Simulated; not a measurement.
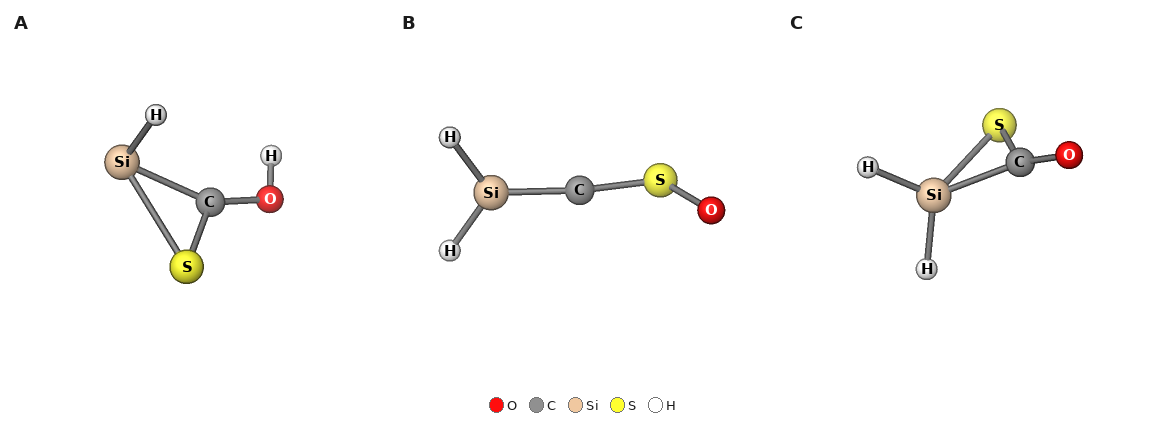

3 stationary structures of one formula. Geometries: PBE0-D4/def2-TZVP. Electronic energies: B3LYP-D4/def2-TZVPP, without zero-point energy. No frequency run is at hand to confirm each as a minimum.

Which is lowest in energy, and by how much?

C is lowest (Cs); A lies 25.8 kcal/mol above it (C1), B lies 58.0 kcal/mol above it (Cs).

Time and hardware: 3 timed runs behind this (B3LYP-D4/def2-TZVPP; inputs of 6 atoms) took 2.4 s of wall time each, on 2 threads of AMD EPYC 7R43. The hosts were shared with other jobs. The program was a development build.
